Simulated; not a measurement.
C$_{2}$H$_{3}$Cl$_{2}$In (SMILES C=[CH][In]([Cl])[Cl])

Input

```
crystal:
  periodic: [false, false, false]
  atoms:
    - {symbol: C, position_ang: [-0.219531, -0.992745, 1.166595]}
    - {symbol: C, position_ang: [0.310311, 0.160762, 0.775744]}
    - {symbol: In, position_ang: [0.099168, 0.803128, -1.219625]}
    - {symbol: Cl, position_ang: [-1.070161, -0.523450, -2.727739]}
    - {symbol: Cl, position_ang: [0.917957, 2.753797, -2.160059]}
    - {symbol: H, position_ang: [-0.121653, -1.342115, 2.192325]}
    - {symbol: H, position_ang: [-0.772305, -1.641650, 0.493455]}
    - {symbol: H, position_ang: [0.856204, 0.782273, 1.479312]}
basis:
  gaussian: {orbitals: def2-TZVPP}
hamiltonian: {xc: pbe0, dispersion: d4}
output: {orbitals: {seedname: orbitals}}
```

Launched as:

```sh
dft run in.yaml --threads 2 --pin off --events-out ev --progress --plain --max-ram 32768MiB --backend cpu
```

Geometry: PBE0-D4/def2-TZVP; core potentials replace the inner electrons of In.

Theory: RKS PBE0-D4/def2-TZVPP.

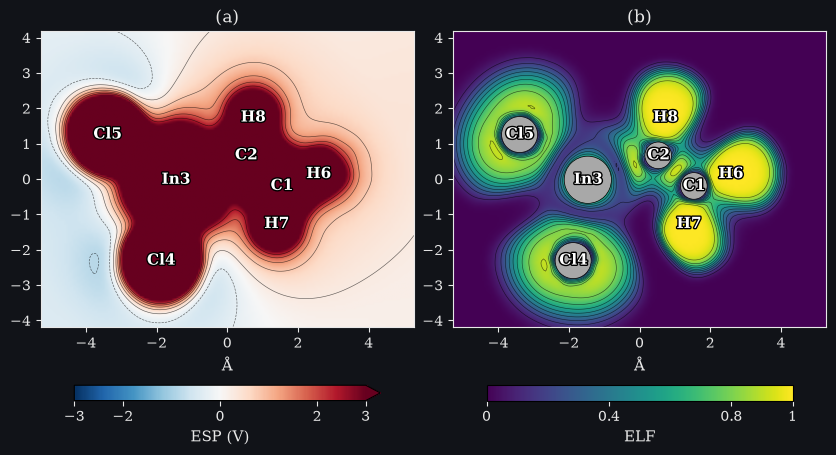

Figure 1. (a) molecular electrostatic potential; (b) electron localisation function on the molecular plane. Grey discs cover the atomic cores in the ELF map.

Interpret the plot.

The section cuts through C, In, Cl and H sites. C–C (1.33 Å): the ELF peaks at about 0.95 between the atoms: a multiple bond. C–In (2.11 Å): the ELF peaks at about 0.90 in the valence shell of C, 0.7 Å from its nucleus, and drops to about 0.20 between the two atoms. In–Cl (2.32 Å): the ELF peaks at about 0.80 in the valence shell of Cl, 0.8 Å from its nucleus, and drops to about 0.15 between the two atoms. C–H (1.09 Å): the ELF climbs to about 1 towards the hydrogen, as it does in any bond to H: a covalent bond by its length. The ELF also peaks beside Cl4 and Cl5, away from the bonds: lone-pair regions. In this plane, outside the dense part of the molecule, the potential is most negative (−0.8 V) near Cl4.

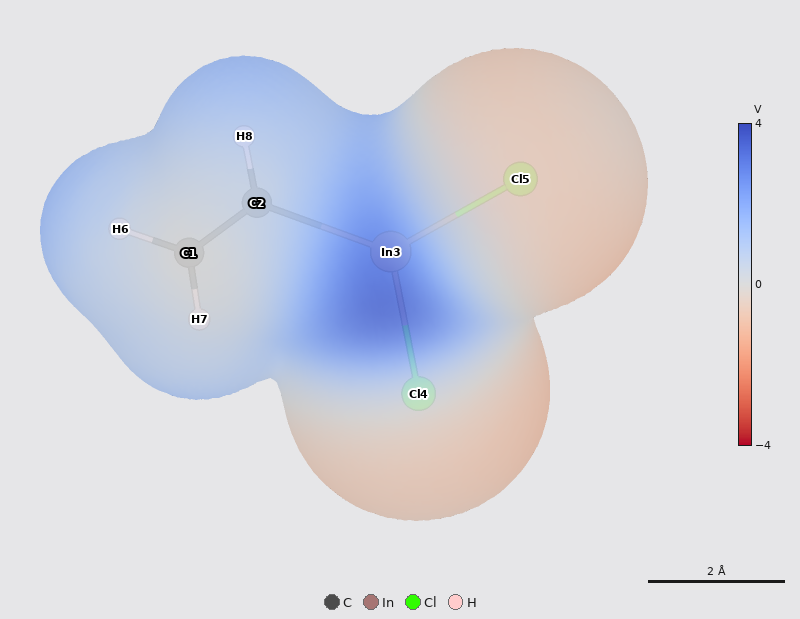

Figure 2. The electrostatic potential painted on the density surface at 0.002 e/bohr³, seen at a tilt; red is negative and blue positive.

Describe the electrostatic potential map.

The most negative region (about −0.8 V) lies over Cl4 and Cl5, the most positive (about +3.2 V) over In3.

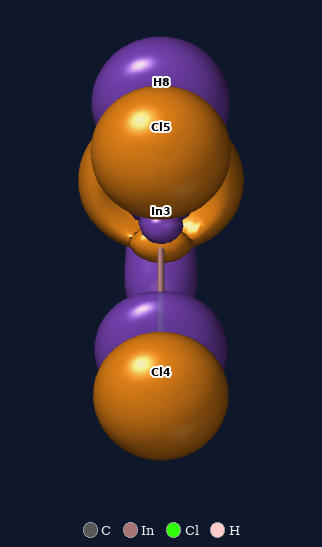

Figure 3. One frontier orbital at ±0.1 Å⁻³ᐟ² (orange and purple are the two phases), seen at an oblique angle.

Which orbital is it: HOMO or LUMO?

The HOMO, at −8.53 eV. By Hirshfeld shares it lies mainly on Cl5 (about 30 %), Cl4 (about 25 %), C2 (about 20 %) and In3 (about 15 %); it is symmetric in the molecular plane (an in-plane orbital: σ, lone-pair or in-plane π type).
